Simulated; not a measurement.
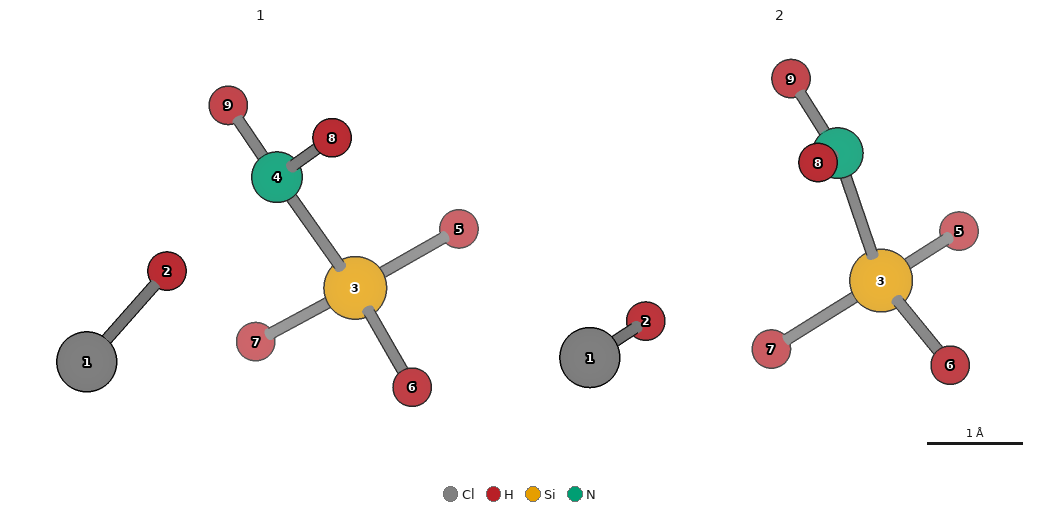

Two geometries of SiNH$_{6}$Cl (coarse preliminary run), drawn at one scale. One is the start of a relaxation, the other its converged end. The picture is a ball-and-stick view, seen from a free direction.

Method: RKS PBE-D4/def2-SVP. (force threshold 0.03 eV/Å; at most 250 steps)

Which geometry has the lower energy?

Answer. Structure 1 is the relaxed one. Over 13 geometry steps the energy falls by 0.467 eV. The largest force component goes from 0.83 to 0.0079 eV/Å. H2 moves most after the best rigid fit: 0.75 Å. Largest moves by element: H 0.75 Å, N 0.52 Å, Cl 0.32 Å, Si 0.11 Å. Near-neighbour distances that change, for instance: Cl1–H2 1.283 → 1.361 Å, Si3–N4 1.718 → 1.784 Å, Si3–H5 1.460 → 1.508 Å, Si3–H6 1.459 → 1.498 Å. Bond angles that change, for instance: N4–Si3–H7 113.1° → 106.7°, N4–Si3–H5 107.0° → 113.4°, Si3–N4–H8 121.8° → 115.8°. The run took 10 s on 4 threads of Arm Neoverse V1 (shared host).

Limits of the set-up: the start holds two separate molecules, 2.5 Å apart at their closest, whose relative position is a soft coordinate.
